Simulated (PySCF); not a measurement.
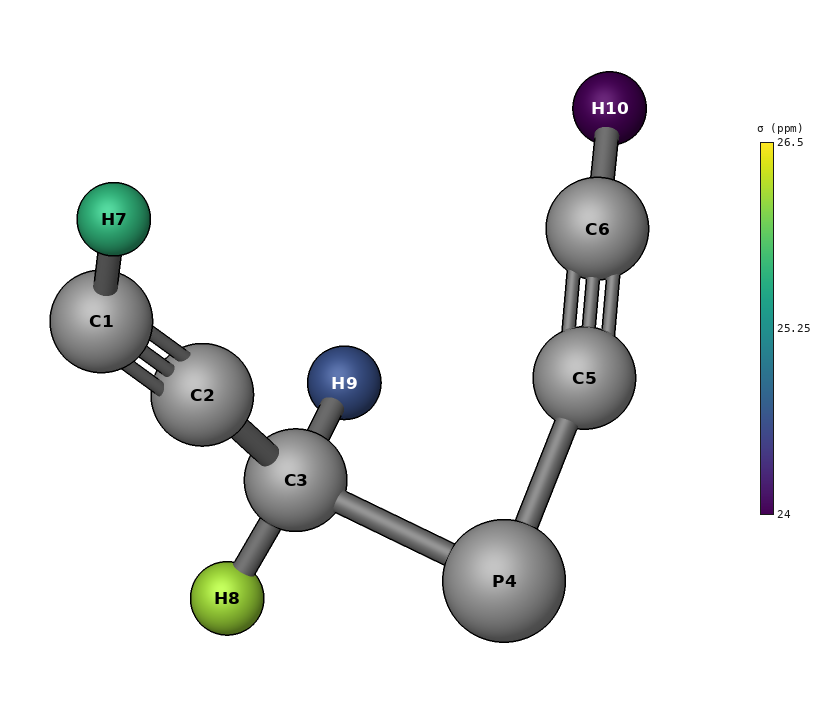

Atoms are coloured by their isotropic NMR shieldings (H only, the others grey). State: charge −1, singlet. Geometry: a distorted geometry made from a computed GFN2-xTB structure, not a minimum. Method: GIAO PBE0/pcSseg-1 NMR shielding, non-relativistic, gas phase (PySCF 2.14.0).

Question: Which H atom is the most shielded (lowest chemical shift)?

Answer: H8 (26.14 ppm).

Question: Which H atom is the least shielded (highest chemical shift)?

Answer: H10 (24.01 ppm).

Question: How wide is the range of H shifts?

Answer: 2.13 ppm.

List the isotropic NMR shieldings of the H atoms.

| atom | σ (ppm) |
| --- | --- |
| H7 | 25.64 |
| H8 | 26.14 |
| H9 | 24.63 |
| H10 | 24.01 |

Time and hardware: the PBE0/pcSseg-1 NMR shielding run behind this (10 atoms in its input) took 42 s on one thread (processor not recorded).
